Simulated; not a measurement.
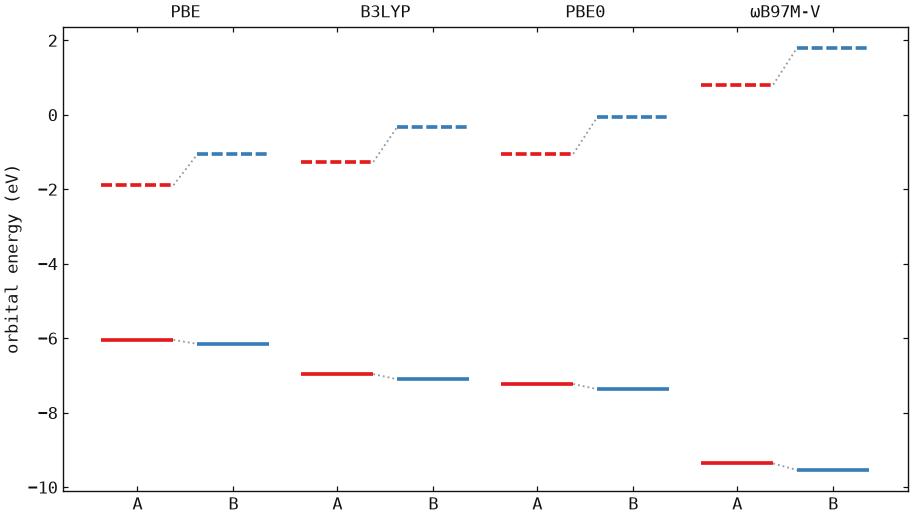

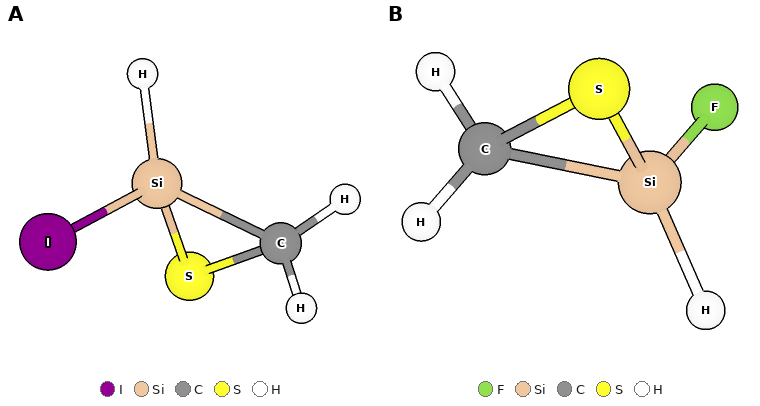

One change: A, CH₃ISSi (SMILES I[Si@H]1CS1), becomes B, CH₃FSSi (SMILES F[Si@@H]1CS1). I on Si is replaced by F. HOMO (solid) and LUMO (dashed) computed in def2-TZVPP at PBE0-D4/def2-TZVP geometries, both minima by their frequencies, gas phase. Empty levels above zero depend strongly on the basis.

Q: What does the change do to HOMO and LUMO?

A: PBE: the HOMO falls by 0.11 eV, the LUMO rises by 0.83 eV, and the separation goes from 4.15 to 5.09 eV. B3LYP: the HOMO falls by 0.14 eV, the LUMO rises by 0.94 eV, and the separation goes from 5.70 to 6.78 eV. PBE0: the HOMO falls by 0.14 eV, the LUMO rises by 0.98 eV, and the separation goes from 6.18 to 7.30 eV. ωB97M-V: the HOMO falls by 0.18 eV, the LUMO rises by 0.99 eV, and the separation goes from 10.17 to 11.34 eV.

Q: Do the functionals agree on the effect?

A: They agree on the direction for both levels; the HOMO shift lies between −0.18 and −0.11 eV and the LUMO shift between 0.83 and 0.99 eV, while the separations themselves differ by up to 6.3 eV between functionals.

Known limits of this run: core potentials past krypton; spin-orbit coupling is left out, and with I it can shift these values.
